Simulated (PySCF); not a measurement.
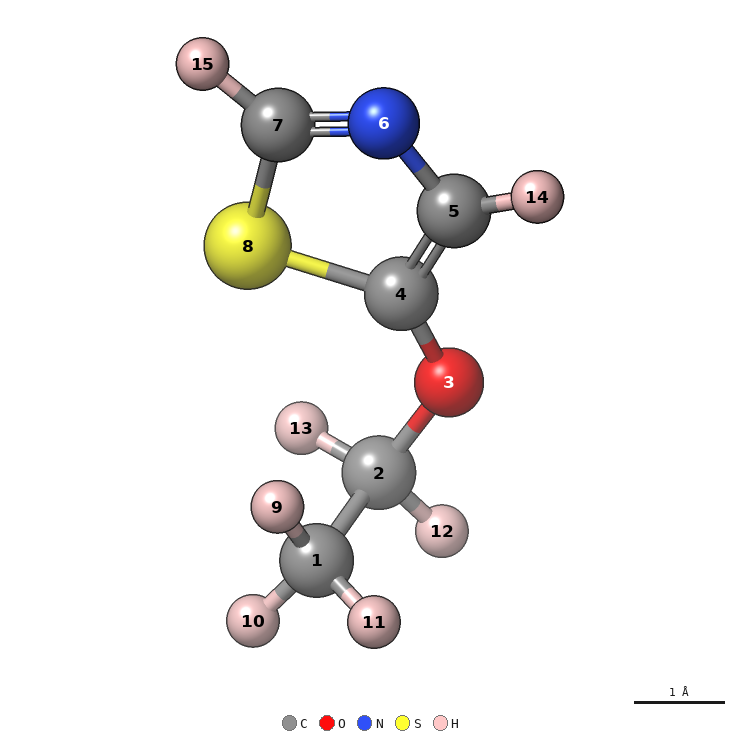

Orthographic view. Distant atoms are faded towards the background colour. Geometry: a frame of a GFN2-xTB molecular-dynamics simulation, not a minimum.

Write the connection table.

C1: C2, H9, H10, H11
C2: C1, O3, H12, H13
O3: C2, C4
C4: O3, C5, S8
C5: C4, N6, H14
N6: C5, C7
C7: N6, S8, H15
S8: C4, C7
(terminal hydrogens appear only as neighbours)

Time and hardware: the PBE0/pcSseg-1 NMR shielding run behind this (15 atoms in its input) took 66 s on one thread (processor not recorded).
